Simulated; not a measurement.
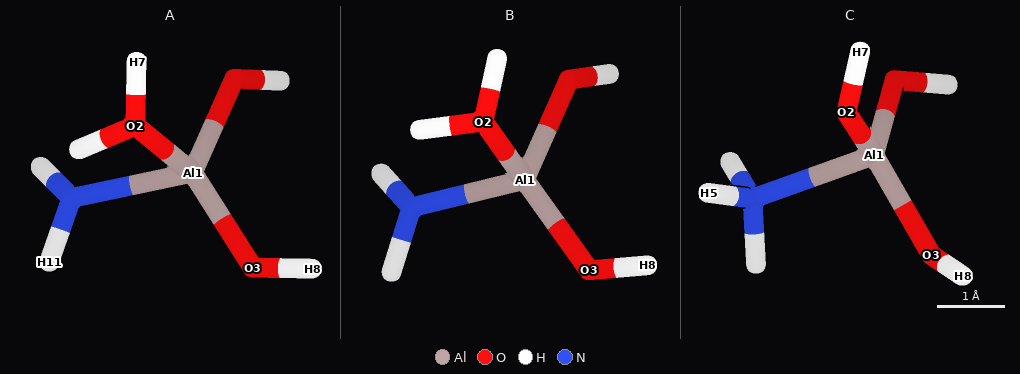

Three geometries of AlNH₆O₃: a saddle point and the two minima that it joins, in shuffled order. The picture is a stick view, seen face on. Sticks join atoms that are closer than about 1.2 times the sum of their covalent radii (a little more with hydrogen).

Stationary points at PBE0-D4/def2-TZVP, single-point energies with CCSD(T)/CBS, B3LYP-D4, CAM-B3LYP-D4, B2PLYP, CCSD(T), BLYP-D4 (def2-TZVPP where no basis is named). The energies are electronic, without zero-point or thermal terms, and both ends are the minima reached downhill from the saddle, with any fragments still in contact. CCSD(T)/CBS stands for a frozen-core estimate: MP2 correlation extrapolated from def2-TZVPP and def2-QZVPP, CCSD(T) minus MP2 from the smaller set.

Identify the saddle point and describe the reaction.

Frame A is the saddle point. From C over the saddle to B, a bond forms: H–O (2.75 → 1.13 → 0.97 Å). A bond breaks: H–N (1.01 → 1.45 → 2.30 Å). Bonds that stay but change much: Al–O (1.72 → 1.90 → 1.98 Å). The saddle has one imaginary mode, 747i cm⁻¹. With CCSD(T)/CBS the barrier is 26.8 kcal/mol from C and 5.1 kcal/mol from B, and B lies 21.7 kcal/mol above C.

```
       level  barrier from C (kcal/mol)  barrier from B (kcal/mol)  B less C (kcal/mol)
 CCSD(T)/CBS                       26.8                        5.1                 21.7
    B3LYP-D4                       25.3                        3.4                 21.9
CAM-B3LYP-D4                       25.5                        3.6                 21.9
      B2PLYP                       25.9                        3.9                 22.0
     CCSD(T)                       26.3                        4.6                 21.8
     BLYP-D4                       23.7                        2.2                 21.4
```

Against CCSD(T)/CBS, CCSD(T) comes closest on the barrier from C (−0.4 kcal/mol) and BLYP-D4 misses most (−3.1 kcal/mol).

Cost: 18 of the runs behind this (inputs of 11 atoms) needed 1.1 to 93 s of wall time each (median 2.3 s), on 8 threads of Arm Neoverse V2. Of these: BLYP-D4/def2-TZVPP (3 runs), 1.1 to 1.2 s each; B3LYP-D4/def2-TZVPP (3 runs), 1.4 to 1.6 s each; CAM-B3LYP-D4/def2-TZVPP (3 runs), 1.8 s each; PBE0-D4/def2-TZVP vibrational analysis (3 runs), 81 to 82 s each; CCSD(T)/def2-TZVPP (3 runs), 92 to 93 s each. Launch command: `dft run in.yaml --threads 8 --pin off --events-out ev --progress --plain --max-ram 19148MiB`. This isn't a like-for-like benchmark. The hosts were shared, so the times are rough. The program was a development build.
